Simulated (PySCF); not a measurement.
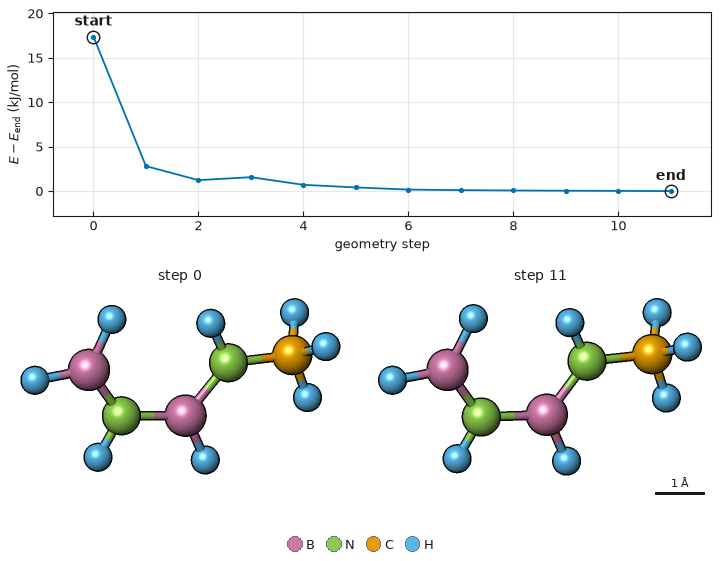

First and last geometry of a relaxation of CH8B2N2, with the history of the run. The picture is a ball-and-stick view, seen at a tilt.

The start comes from GFN2-xTB. Its atoms were then displaced at random by about 0.01 Å.

These are results of PBE0-D3(BJ)/def2-SVP geometry optimisation, gas phase (PySCF 2.14.0, density-fitted response routines), not measurements. 

### What do the curves and the structures tell?

It converged. The largest moves after the best rigid fit, 0.054 Å, are those of H atoms. By element the largest moves are H 0.054 Å, N 0.051 Å, B 0.033 Å, C 0.019 Å. Some distances before and after: B–H 1.162 → 1.212 Å, C–N 1.404 → 1.438 Å, B–H 1.182 → 1.210 Å, H–N 1.041 → 1.015 Å. Bond angles that change, for instance: B–N–C 129.8° → 126.6°, N–B–H 116.1° → 119.2°, B–N–H 111.6° → 114.4°. The energy falls by 17.4 kJ/mol in 11 geometry steps. Cost: 42 s on 1 thread of Arm Neoverse V2 (shared host).

```tsv
step	E − E(0), kJ/mol
0	0.00
1	-14.58
2	-16.17
3	-15.83
4	-16.69
5	-16.99
6	-17.23
7	-17.29
8	-17.33
9	-17.35
10	-17.37
11	-17.40
```
